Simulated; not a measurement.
# Zn4O5: geometry relaxation (part 1 of 3)

System: Zn4O5 (slab, 9 atoms in the cell).
Method: DFT PBE+D3(BJ), scalar-relativistic, plane waves, PAW, PAW set soft_1, spin-polarised.

The input holds or restrains some coordinates. Forces given for the steps count only the free coordinates. Figures and captions count atoms from 1; the log counts them from 0 in places.

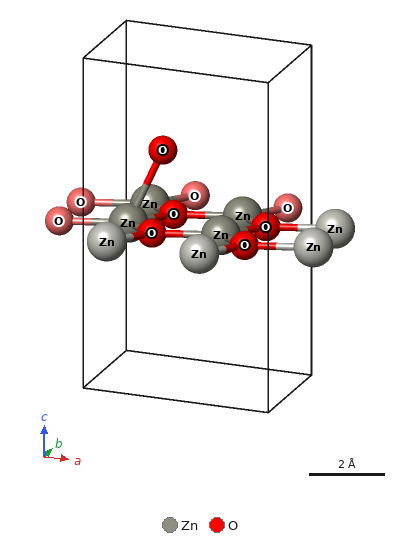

*The input geometry (ball-and-stick view of the cell of the calculation, with the vacuum cut short, seen slightly off an axis; neighbours outside the cell are drawn fainter). An atom can appear more than once, as a periodic image.*

Near neighbours in the periodic cell (some may lie outside the picture): Zn has 4 O at 1.89 to 2.22 Å; Zn has 3 O at 1.89 Å; O has 3 Zn at 1.89 Å; O has 1 Zn at 2.22 Å.

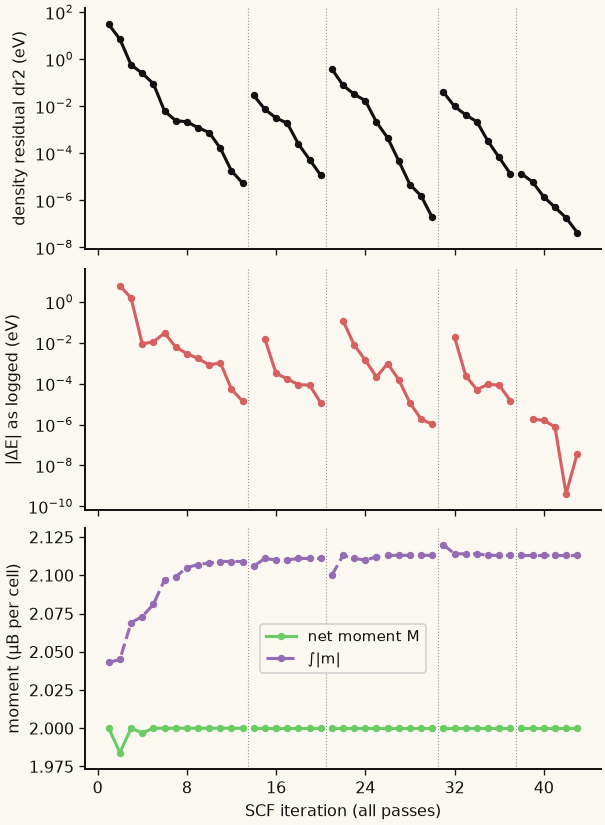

*Convergence of the self-consistent field: density residual dr2, size of the energy change and magnetic moment against the SCF iteration. The dotted lines part the SCF passes of the relaxation: geometry steps, rejected trials and re-solves on a re-selected basis.*

The 5 passes take 6 to 13 iterations each, 43 in all. The net moment stays at 2.0 μB per cell.

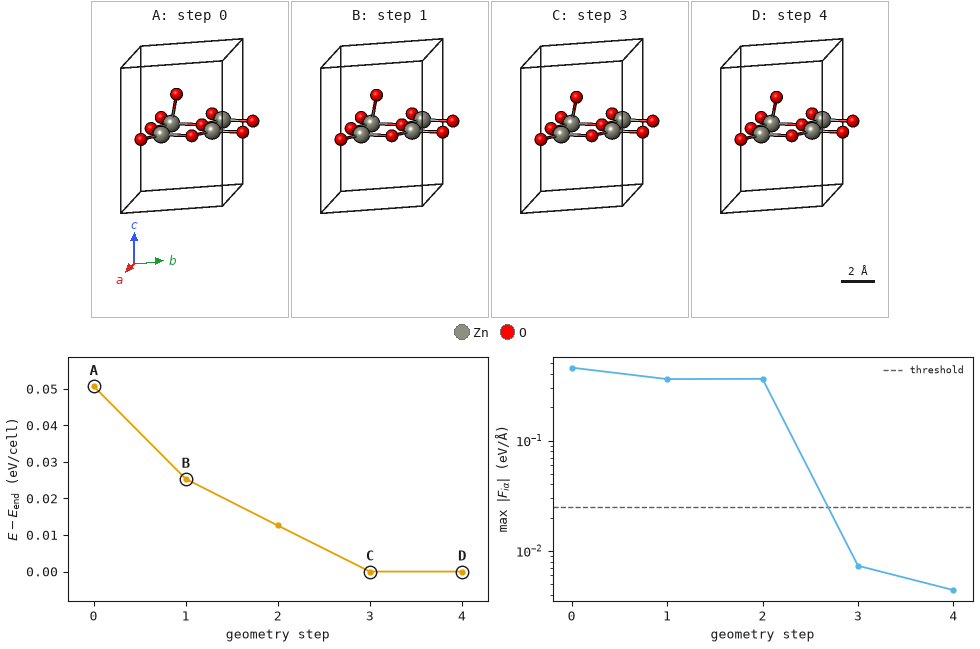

*Frames of the restrained relaxation (ball-and-stick view of the cell of the calculation, with the vacuum cut short, with bonded neighbours outside it, seen slightly off an axis) above the curves, on which the letters mark them (the first geometry is step 0 here and step 1 in the log).*

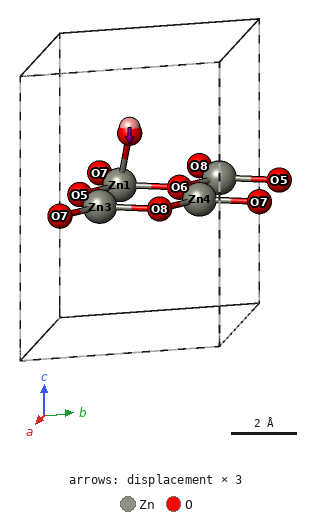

*Start (faint) and end (solid) with the displacements as pink arrows, magnified 3 times (ball-and-stick view of the cell of the calculation, with the vacuum cut short, with bonded neighbours outside it, seen slightly off an axis).*

The largest move is that of O9, 0.18 Å. Zn stays in place. The cell stays as it was. Distances before and after: Zn1–O9 2.222 → 2.056 Å. Among the angles that change: O7–Zn1–O9 115.2° → 117.3°. The energy falls by 50.8 meV per cell of the calculation in 4 geometry steps. The largest force component goes from 0.46 to 0.0044 eV/Å. (Atoms are counted from 1 in the order of the input.)

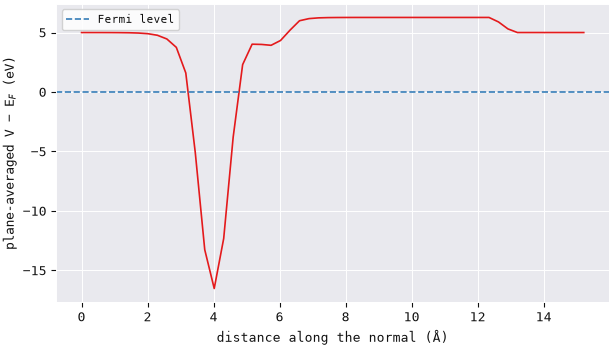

*Plane average of the electrostatic potential energy of an electron across the cell, from the Fermi level.*

The vacuum level lies 6.27 eV above the Fermi level on the upper side and 5.00 eV on the lower.

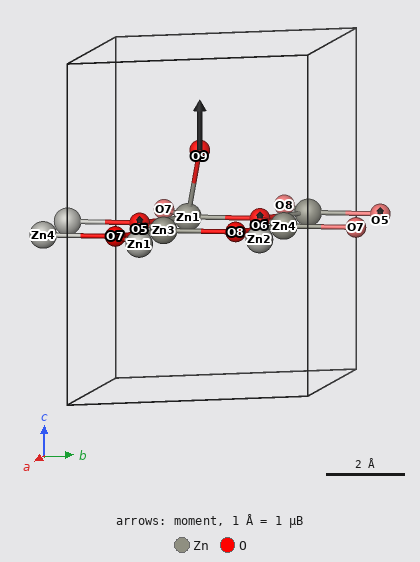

*Magnetic moments of the sites as black arrows (ball-and-stick view of the cell of the calculation, with the vacuum cut short, seen slightly off an axis; neighbours outside the cell are drawn fainter; atoms are numbered from 1 in the order of the input); small moments hardly show. The run is collinear, so the axis drawn is arbitrary.*

Site moments: O9 (1.31 μB); O5, O6 (0.18 μB); Zn1 (0.05 μB). They are counted near the atoms and needn't add up to the moment of the cell.

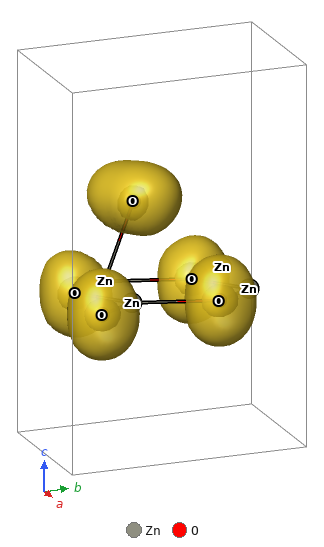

*Isosurface of the electron localisation function at 0.7 (yellow), seen slightly off an axis. Core shells and regions of very low density are left out. Sticks mark near contacts.*

Along the contacts the grid gives the following. Zn–O (1.89 Å): the ELF is about 0.25 at the midpoint. Zn–O (2.06 Å): the ELF is about 0.20 at the midpoint. The fields are those of the smooth PAW valence density.

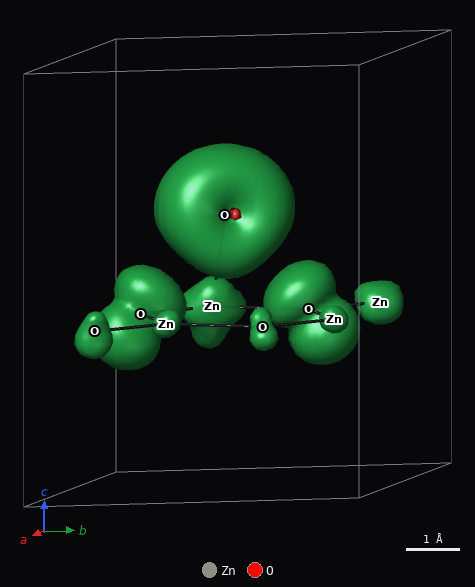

*Isosurfaces of the spin density at +0.015 (green) and −0.015 e/Å³ (red), seen slightly off an axis. Sticks mark near contacts.*

The spin density sits on O: +1.3 μB in one cell of 9 atoms: a single local moment. The cell of the calculation (9 atoms) carries 2.0 μB net.

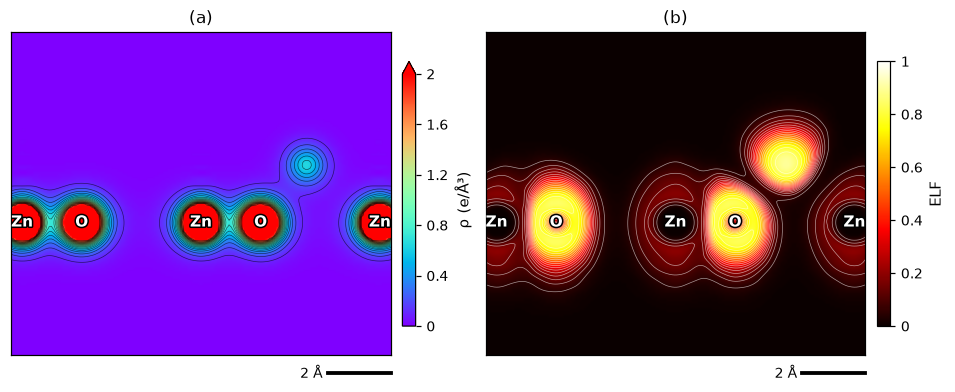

*(a) valence electron density; (b) ELF on the (110) plane of the calculation cell, a cut from vacuum to vacuum.*

Zn–O (1.89 Å): ρ is about 0.73 e/Å³ halfway; the ELF is about 0.25 at the midpoint. The density dies away to nearly zero in the vacuum.

These pictures come from the run below.

### Input file
```yaml
crystal:
  lattice:
    - [6.5437015268, 0.0, 0.0]
    - [-3.2718507634, 5.667011757, 0.0]
    - [0.0, 0.0, 15.5]
  atoms:
    - { symbol: Zn, position: [0.1666666667, 0.3333333333, 0.2580645161] }
    - { symbol: Zn, position: [0.1666666667, 0.8333333333, 0.2580645161] }
    - { symbol: Zn, position: [0.6666666667, 0.3333333333, 0.2580645161] }
    - { symbol: Zn, position: [0.6666666667, 0.8333333333, 0.2580645161] }
    - { symbol: O, position: [0.3333333333, 0.1666666667, 0.2580645161] }
    - { symbol: O, position: [0.3333333333, 0.6666666667, 0.2580645161] }
    - { symbol: O, position: [0.8333333333, 0.1666666667, 0.2580645161] }
    - { symbol: O, position: [0.8333333333, 0.6666666667, 0.2580645161] }
    - { symbol: O, position: [0.3333333333, 0.4166666667, 0.3877944143], spin: 2.0 }
basis:
  ecutwfc: 420
kpoints:
  mp_grid: { grid: [6, 6, 1] }
hamiltonian:
  xc: pbe
  pseudopotentials: { kind: paw, paw: { folder: soft_1 } }
  dispersion: d3bj
scf:
  occupations: { method: gaussian, width: 0.05 }
output:
  forces: true
  eigenvalues: true
  populations: true
  write_density: true
  write_potential: true
  elf: true
  volumetric_format: npy
magnetization:
  spin_polarized: true
relax:
  adjacent_minimum: "off"
  f_tol: 0.025
  max_steps: 16
  constraints: [{ sites: [0, 1, 2, 3, 4, 5, 6, 7] }, { sites: [8], fix: xy }]
efield:
  axis: 3
  dipole_correction: true
  ramp_width: 0.04
```

Run as:
```bash
dft run input.yaml --threads 4 --pin off --max-ram 12288MiB --backend cpu --events-out ev --progress --plain --runs-dir out
```

### Log
```
Engine: dft, aarch64-unknown-linux-gnu
Pseudopotentials: kind: paw
Pseudopotential: Zn, paw, valence charge 12, recommended cutoff 420 eV (normal), [file]
Pseudopotential: O, paw, valence charge 6, recommended cutoff 420 eV (normal), [file]
Functional definition: PBE
  parameter kappa = 0.804
  parameter beta = 0.06672455060314922
  exchange = pbe_x(kappa = kappa, mu = beta*pi^2/3)
  correlation = pbe_c(beta = beta)
Crystal: 9 atoms, lattice volume = 574.790 Å³
Basis set: ecut = 420 eV, 11127 PW (Γ), exchange–correlation on 90×90×216 points (8 copies of the dense FFT grid, shifted against one another)
Bands: 49, of which v1, the nominal top of the filled ones, is band 39 counted from 1 (38 counted from 0)
Symmetry: 2 space group operations
k-points: 13 of 36 (time reversal used)
Non-local potential: Zn, projectors of the file, l = 0: 2, l = 1: 2, l = 2: 3, l = 3: 1
Non-local potential: O, projectors of the file, l = 0: 2, l = 1: 2, l = 2: 1
PAW form: soft (Blöchl's): semilocal exchange-correlation on the pseudo side does not see the compensation charge
PAW one-centre angular grid: Zn, 590 points (default); XC on 64 Gauss nodes
PAW one-centre angular grid: O, 110 points (default); XC on 64 Gauss nodes
Initial density: superposition of atomic densities (neutral atoms: chi_scale 0, normalization atom)
Starting moments: Σ|m| = 2 μB on 1 of 9 sites
Initial wavefunctions: pseudopotential atomic-orbital guess
Functional: x = pbe(κ = 0.804, μ = 0.2195149727645171), c = pbe(β = 0.06672455060314922)
```

Timing: a run of the PBE+D3(BJ) relaxation behind this (9 atoms in its input) took 3 min of wall time on 4 threads of Arm Neoverse N1, with a peak memory of 1.3 GiB. The host was shared, so the time is rough. The program was a development build.
